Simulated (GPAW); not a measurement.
# Deformation density of Ti₃AlC

Ti₃AlC in the cubic space group Pm3̄m, with a = 4.179 Å. Plotted is the PBE density from GPAW (a 550 eV cutoff and 6 × 6 × 6 k-points) minus the superposed densities of free spherical atoms, in a plane that holds the shortest Ti–C distance. The cell and the atoms were relaxed with PBE first. Red marks more electrons than in the free atoms, blue fewer; grey discs hide the 0.65 Å about each nucleus in or near the plane.

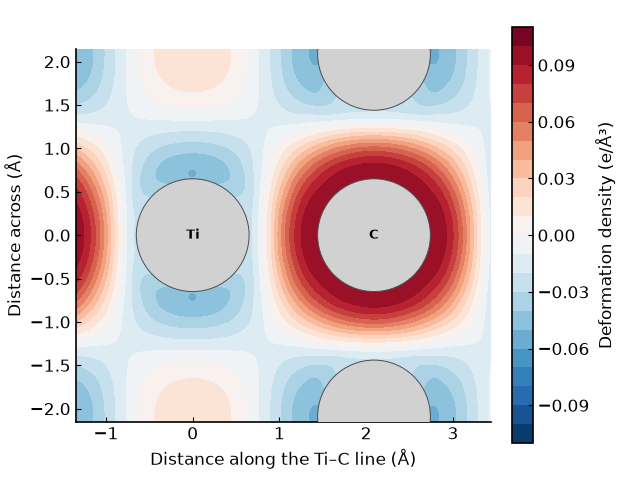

Ti and C are 2.09 Å apart. Halfway between them the deformation density is 0.058 e/Å³. Summed over the region nearest to each atom, the charges are C −0.59 e, Al +0.02 e and Ti +0.19 e (positive: electrons lost). Charges counted in this way are much smaller than oxidation numbers. In the whole cell, more than half an ångström from the nuclei, the deformation density runs from −0.061 to 0.104 e/Å³. The run says nothing on whether this crystal structure is the stable one.

Values given without a source come from calculations.

The run (GPAW, SCF and density, PBE, Ti3AlC, 5 atoms, k-mesh 6×6×6, cutoff 550 eV) took 11 s on 4 MPI ranks of Arm Neoverse V2, shared host.
